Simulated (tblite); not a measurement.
# Frequency calculation, with input and output: C6H9ClO2Si

- system: C6H9ClO2Si
- method: GFN2-xTB harmonic vibrations, gas phase (tblite 0.8.0)

It belongs to a series of runs on one base structure; here: CH2 replaced by C=O.

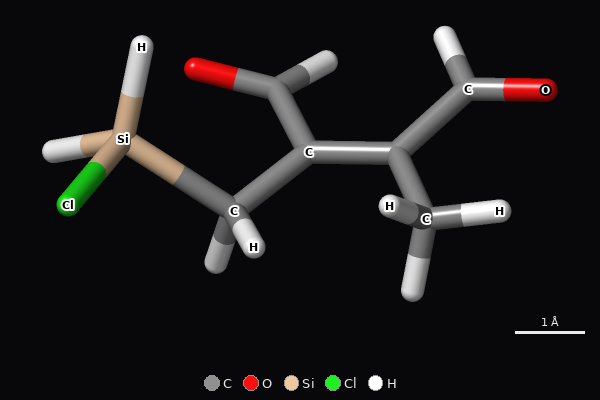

Fig. 1: The input geometry (stick view, seen at a tilt). Bond lengths as drawn: Cl–Si 2.05 Å, C–C 1.36 to 1.50 Å, C–H 1.09 to 1.10 Å, C–O 1.21 Å, C–Si 1.93 Å and H–Si 1.45 to 1.46 Å.

## Results in brief

| quantity | value |
| --- | --- |
| outcome | converged |
| total energy | −866.3527 eV |
| zero-point energy | 83.2120 kcal/mol |
| hardware | 1 CPU thread, shared host |
| wall time | 1.7 s |
| peak memory | 0.18 GiB |

## Input
```
{"job": {"kind": "ir", "xc": "GFN2-xTB", "basis": "xTB"}, "charge": 0, "multiplicity": 1}
C     -1.859958    -1.173119    -0.569861
C     -1.324696     0.148616    -0.118497
C     -2.238223     1.284556    -0.297686
O     -3.365876     1.187379    -0.715358
C     -0.071614     0.288551     0.393953
C      0.492885     1.552304     0.851714
O      1.690579     1.738327     0.887234
C      0.912724    -0.814372     0.480506
Si     2.647046    -0.247347    -0.152709
Cl     3.346879    -1.981612    -0.990697
H     -1.802570    -1.913296     0.226336
H     -2.897822    -1.050345    -0.871113
H     -1.294401    -1.548045    -1.422945
H     -1.830811     2.272517    -0.022767
H     -0.190732     2.339040     1.199043
H      1.048832    -1.084733     1.530280
H      0.569681    -1.701828    -0.043306
H      2.559322     0.672707    -1.278625
H      3.598950     0.039952     0.907038
```

The first line tells a small driver script what to run in tblite; the rest is the geometry in Å.

Run as:
```bash
OMP_NUM_THREADS=1 python <driver script> task.json out
```

## The program's output
```
mode    cm-1     km/mol
  1      25.2      5.75
  2      68.3      2.25
  3      79.7      9.23
  4     110.9     15.57
  5     138.6      9.08
  6     144.6     19.94
  7     169.3      0.26
  8     193.5     32.26
  9     245.1      8.90
 10     299.1     11.41
 11     317.7      9.86
 12     351.7     14.56
 13     423.3      3.38
 14     447.6    141.22
 15     459.3     22.95
 16     488.1     31.02
 17     504.8     23.12
 18     682.6     14.17
 19     702.8    205.61
 20     732.7     41.07
 21     733.7      3.34
 22     762.0    266.36
 23     795.3    182.99
 24     851.4    174.91
 25     885.6      2.40
 26     912.0      2.85
 27     951.7     10.20
 28    1012.5      2.62
 29    1061.1     57.64
 30    1113.5     11.99
 31    1200.4    237.81
 32    1224.2     22.99
 33    1256.3    209.70
 34    1328.6      8.17
 35    1387.9     17.27
 36    1396.3     23.59
 37    1436.0      6.63
 38    1464.4      8.43
 39    1467.9     11.46
 40    1587.3    189.87
 41    1690.1    523.58
 42    1721.9    337.80
 43    2303.8    192.04
 44    2338.1    187.61
 45    2805.8     77.75
 46    2863.1     81.86
 47    2956.0     22.13
 48    3001.4      9.07
 49    3021.6      6.52
 50    3044.8     16.55
 51    3048.2      0.52
```

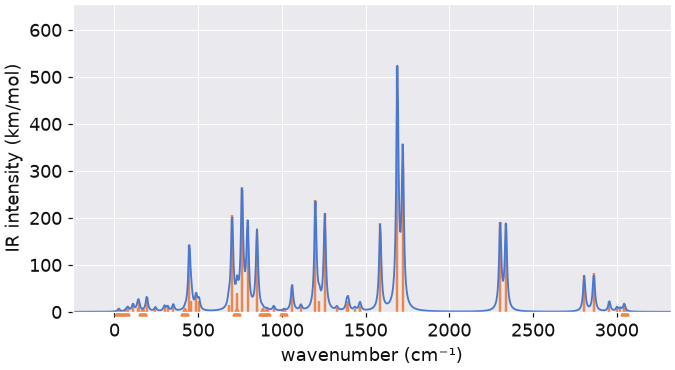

Fig. 2: Harmonic infrared spectrum, unscaled: sticks (degenerate modes added up, dark ones marked on the axis) with a Lorentzian envelope of 16 cm⁻¹ full width, scaled to the tallest stick. 51 modes from 25 to 3048 cm⁻¹, none imaginary. The strongest line is at 1690 cm⁻¹ (524 km/mol).

Hardware: one thread of Arm Neoverse N1. The machine was shared with other jobs.
